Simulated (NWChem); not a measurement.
C$_{3}$H$_{2}$O$_{3}$SSi: single-point calculation

- system: C$_{3}$H$_{2}$O$_{3}$SSi
- method: CCSD(T)/STO-3G, RHF (NWChem 7.3.0)

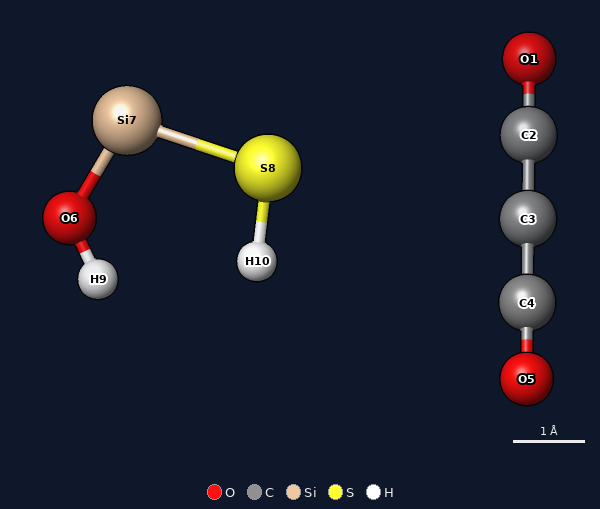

Figure 1. The structure as given in the input (ball-and-stick view, seen at a tilt; atoms are numbered from 1 in the order of the input). Bond lengths as drawn: C–C 1.27 Å, C–O 1.16 Å, H–O 0.96 Å, H–S 1.35 Å, O–Si 1.65 Å and S–Si 2.18 Å.

Key numbers:

| quantity | value |
| --- | --- |
| outcome | converged |
| total energy | −1014.027835 hartree |
| SCF energy | −1013.540871 hartree |
| MP2 energy | −1013.972843 hartree |
| CCSD energy | −1013.989395 hartree |
| correlation energy | −0.486964 hartree |
| (T) correction | −0.038440 hartree |
| basis functions | 50 |
| hardware | 1 thread of Intel Xeon @ 2.50GHz (Skylake/Cascade Lake), 176 GiB of memory available, shared host |
| wall time | 42 s |
| peak memory | 0.16 GiB |

Input:
```
start run
title "C3H2O3SSi ccsd(t)"
memory total 2200 mb

geometry units angstroms noautosym nocenter noautoz
  O     0.299440   -2.052080    1.261200
  C     0.156340   -1.075280    0.660900
  C    -0.001360   -0.000080    0.000200
  C    -0.156560    1.075220   -0.660900
  O    -0.297860    2.052220   -1.261400
  O     6.218950    1.635360    1.049210
  Si    5.383400    0.839530    2.223300
  S     3.294220    1.162950    1.707920
  H     5.791820    2.111070    0.332550
  H     3.444820    1.909290    0.598040
end

basis spherical bse
  * library STO-3G
end

scf
  thresh 1e-08
  maxiter 80
  print low
end

ccsd
  freeze core 16
  maxiter 60
end

task ccsd(t)
```

Launch command:
```bash
nwchem run.nw > run.out
```

Output:
```
Northwest Computational Chemistry Package (NWChem) 7.3.0
             --------------------------------------------------------

           Job information
           ---------------

    nwchem branch   = 7.3.0
    use scalapack   = T
    input           = run.nw
    prefix          = run.
    data base       = ./run.db
    status          = startup
    nproc           =        1

           Memory information
           ------------------

    heap     =     72089598 doubles =      550.0 Mbytes
    stack    =     72089595 doubles =      550.0 Mbytes
    global   =    144179200 doubles =     1100.0 Mbytes (distinct from heap & stack)
    total    =    288358393 doubles =     2200.0 Mbytes
    verify   = yes
    hardfail = no

           Directory information
           ---------------------

  0 permanent = .
  0 scratch   = .

                                NWChem Input Module
                                -------------------

                                 C3H2O3SSi ccsd(t)
                                 -----------------

 Scaling coordinates for geometry "geometry" by  1.889725989
 (inverse scale =  0.529177249)

                             Geometry "geometry" -> ""
                             -------------------------

 Output coordinates in angstroms (scale by  1.889725989 to convert to a.u.)

  No.       Tag          Charge          X              Y              Z
 ---- ---------------- ---------- -------------- -------------- --------------
    1 O                    8.0000     0.29944000    -2.05208000     1.26120000
    2 C                    6.0000     0.15634000    -1.07528000     0.66090000
    3 C                    6.0000    -0.00136000    -0.00008000     0.00020000
    4 C                    6.0000    -0.15656000     1.07522000    -0.66090000
    5 O                    8.0000    -0.29786000     2.05222000    -1.26140000
    6 O                    8.0000     6.21895000     1.63536000     1.04921000
    7 Si                  14.0000     5.38340000     0.83953000     2.22330000
    8 S                   16.0000     3.29422000     1.16295000     1.70792000
    9 H                    1.0000     5.79182000     2.11107000     0.33255000
   10 H                    1.0000     3.44482000     1.90929000     0.59804000

      Atomic Mass
      -----------

      O                 15.994910
      C                 12.000000
      Si                27.976930
      S                 31.972070
      H                  1.007825

 Effective nuclear repulsion energy (a.u.)     393.8793187969

            Nuclear Dipole moment (a.u.)
            ----------------------------
        X                 Y               Z
 ---------------- ---------------- ----------------
   353.5044644372    89.6942188836   128.0795614855

            XYZ format geometry
            -------------------
    10
 geometry
 O                     0.29944000    -2.05208000     1.26120000
 C                     0.15634000    -1.07528000     0.66090000
 C                    -0.00136000    -0.00008000     0.00020000
 C                    -0.15656000     1.07522000    -0.66090000
 O                    -0.29786000     2.05222000    -1.26140000
 O                     6.21895000     1.63536000     1.04921000
 Si                    5.38340000     0.83953000     2.22330000
 S                     3.29422000     1.16295000     1.70792000
 H                     5.79182000     2.11107000     0.33255000
 H                     3.44482000     1.90929000     0.59804000

 ==============================================================================
                                internuclear distances
 ------------------------------------------------------------------------------
       center one      |      center two      | atomic units |  angstroms
 ------------------------------------------------------------------------------
    2 C                |   1 O                |     2.18341  |     1.15541
    3 C                |   2 C                |     2.40333  |     1.27179
    4 C                |   3 C                |     2.40331  |     1.27177
    5 O                |   4 C                |     2.18351  |     1.15546
    7 Si               |   6 O                |     3.11087  |     1.64620
    8 S                |   7 Si               |     4.11201  |     2.17598
    9 H                |   6 O                |     1.81487  |     0.96039
   10 H                |   8 S                |     2.54345  |     1.34593
 ------------------------------------------------------------------------------
                         number of included internuclear distances:          8
 ==============================================================================

 ==============================================================================
                                 internuclear angles
 ------------------------------------------------------------------------------
        center 1       |       center 2       |       center 3       |  degrees
 ------------------------------------------------------------------------------
    1 O                |   2 C                |   3 C                |   179.99
    2 C                |   3 C                |   4 C                |   179.89
    3 C                |   4 C                |   5 O                |   179.98
    7 Si               |   6 O                |   9 H                |   123.09
    6 O                |   7 Si               |   8 S                |   104.27
    7 Si               |   8 S                |  10 H                |    99.81
 ------------------------------------------------------------------------------
                            number of included internuclear angles:          6
 ==============================================================================

 Summary of "ao basis" -> "" (spherical)
 ------------------------------------------------------------------------------
       Tag                 Description            Shells   Functions and Types
 ---------------- ------------------------------  ------  ---------------------
 *                           STO-3G                   on all atoms

                      Basis "ao basis" -> "ao basis" (spherical)
                      -----
  [basis functions not shown]

 Summary of "ao basis" -> "ao basis" (spherical)
 ------------------------------------------------------------------------------
       Tag                 Description            Shells   Functions and Types
 ---------------- ------------------------------  ------  ---------------------
 O                           STO-3G                  3        5   2s1p
 C                           STO-3G                  3        5   2s1p
 Si                          STO-3G                  5        9   3s2p
 S                           STO-3G                  5        9   3s2p
 H                           STO-3G                  1        1   1s

                                 NWChem SCF Module
                                 -----------------

                                 C3H2O3SSi ccsd(t)

  ao basis        = "ao basis"
  functions       =    50
  atoms           =    10
  closed shells   =    37
  open shells     =     0
  charge          =   0.00
  wavefunction    = RHF
  input vectors   = atomic
  output vectors  = ./run.movecs
  use symmetry    = F
  symmetry adapt  = F

 Forming initial guess at       0.1s

 Starting SCF solution at       0.3s

       Final RHF  results
       ------------------

         Total SCF energy =  -1013.540870993227
      One-electron energy =  -2191.634789022418
      Two-electron energy =    784.214599232289
 Nuclear repulsion energy =    393.879318796902

        Time for solution =      7.8s

                   Four-Index Transformation
                   -------------------------
          Number of basis functions:             50
          Number of shells:                      30
          Number of occupied orbitals:           37
          Number of occ. correlated orbitals:    21
          Block length:                          16
          Superscript MO index range:     17 -   37
          Subscript MO index range:       17 -   50
          MO coefficients read from:  ./run.movecs
          Number of operator matrices in core:  462
          Half-transformed integrals produced

     Pass:    1     Index range:   17  -   37     Time:      1.54
 ------------------------------------------
 MP2 Energy (coupled cluster initial guess)
 ------------------------------------------
 Reference energy:          -1013.540870993227145
 MP2 Corr. energy:             -0.431972055238247
 Total MP2 energy:          -1013.972843048465393

 ****************************************************************************
              the segmented parallel ccsd program:    1 nodes
 ****************************************************************************

 level of theory    ccsd(t)
 number of core        16
 number of occupied    21
 number of virtual     13
 number of deleted      0
 total functions       50
 number of shells      30
 basis label          566

   ***** ccsd parameters *****
   iprt   =     0
   convi  =  0.100E-05
   maxit  =    60
   mxvec  =     5
 memory            144174236
  Using  1 OpenMP thread(s) in CCSD
  Failed reading restart vector from ./run.t2
  Using MP2 initial guess vector

 iter     correlation     delta       rms       T2     Non-T2      Main
             energy      energy      error      ampl     ampl      Block
                                                time     time      time
   1     -0.4072911634 -4.073D-01  2.577D-01     2.12     0.00     1.98
   2     -0.4486103519 -4.132D-02  2.464D-01     2.05     0.00     1.92
   3     -0.4422688827  6.341D-03  1.119D-02     2.09     0.00     1.94
   4     -0.4476060144 -5.337D-03  6.226D-03     2.16     0.00     2.03
   5     -0.4485058584 -8.998D-04  2.719D-03     2.04     0.00     1.91
   6     -0.4484986401  7.218D-06  3.890D-04     2.03     0.00     1.91
   7     -0.4485316156 -3.298D-05  5.797D-04     2.06     0.00     1.93
   8     -0.4485413762 -9.761D-06  1.044D-04     2.08     0.00     1.94
   9     -0.4485222659  1.911D-05  1.832D-04     2.05     0.00     1.92
  10     -0.4485259354 -3.669D-06  3.371D-05     2.05     0.00     1.92
  11     -0.4485240294  1.906D-06  9.668D-06     2.06     0.00     1.93
  12     -0.4485237661  2.634D-07  5.803D-06     2.05     0.00     1.91
  13     -0.4485240017 -2.356D-07  1.694D-06     2.03     0.00     1.90
  14     -0.4485240321 -3.038D-08  2.652D-07     2.04     0.00     1.91
                  *************converged*************

 -----------
 CCSD Energy
 -----------
 Reference energy:           -1013.540870993227145
 CCSD corr. energy:             -0.448524032053435
 Total CCSD energy:          -1013.989395025280601

 --------------------------------
 Spin Component Scaled (SCS) CCSD
 --------------------------------
 Same spin contribution:                 -0.090910195997495
 Same spin scaling factor:                1.130000000000000
 Opposite spin contribution:             -0.357613836055941
 Opposite spin scaling fact.:             1.270000000000000
 SCS-CCSD correlation energy:            -0.556898093268213
 Total SCS-CCSD energy:               -1014.097769086495305
 memory            144174236

*********triples calculation*********

nkpass=    1; nvpass=    1; memdrv=          58929; memtrn=         331689; memavail=      144173948
 memory available/node                      144173948
 total number of virtual orbitals        13
 number of virtuals per integral pass    13
 number of integral evaluations           1
 number of occupied per triples pass     21
 number of triples passes                 1

 commencing integral evaluation        1 at          30.49
  symmetry use  F
 commencing triples evaluation - blocking       1
 Time for integral evaluation pass     1        1.52
 Time for triples evaluation pass      1        1.10

 pseudo-e(mp4)  -0.45067979523387E-01
 pseudo-e(mp5)   0.66277333377729E-02
        e(t)    -0.38440246185614E-01

 --------------
 CCSD(T) Energy
 --------------
 Reference energy:                   -1013.540870993227145

 CCSD corr. energy:                     -0.448524032053435
 T(CCSD) corr. energy:                  -0.045067979523387
 Total CCSD+T(CCSD) energy:          -1014.034463004803911

 CCSD corr. energy:                     -0.448524032053435
 (T) corr. energy:                      -0.038440246185614
 Total CCSD(T) energy:               -1014.027835271466188

 routine      calls  cpu(0)   cpu-min  cpu-ave  cpu-max   i/o
 aoccsd          1     0.01     0.01     0.01     0.01    0.00
 iterdrv         1     0.01     0.01     0.01     0.01    0.00
 pampt          14     0.09     0.09     0.09     0.09    0.00
 t2pm           14     0.44     0.44     0.44     0.44    0.00
 sxy            14     0.62     0.62     0.62     0.62    0.00
 ints      1987818    16.85    16.85    16.85    16.85    0.00
 t2eri        6510     5.88     5.88     5.88     5.88    0.00
 idx2         6510     2.98     2.98     2.98     2.98    0.00
 idx34          14     0.28     0.28     0.28     0.28    0.00
 ht2pm          14     0.45     0.45     0.45     0.45    0.00
 itm            14     0.87     0.87     0.87     0.87    0.00
 pdiis          14     0.01     0.01     0.01     0.01    0.00
 triples         1     0.00     0.00     0.00     0.00    0.00
 rdtrpo          1     0.01     0.01     0.01     0.01    0.00
 trpmos          1     1.52     1.52     1.52     1.52    0.00
 trpdrv          1     0.11     0.11     0.11     0.11    0.00
 dovvv      126126     0.29     0.29     0.29     0.29    0.00
 doooo      126126     0.39     0.39     0.39     0.39    0.00
 tengy      120393     0.21     0.21     0.21     0.21    0.00
 Total                31.03    31.03    31.03    31.03    0.00

 Task  times  cpu:       41.2s     wall:       41.2s
 Total times  cpu:       41.2s     wall:       41.2s
```
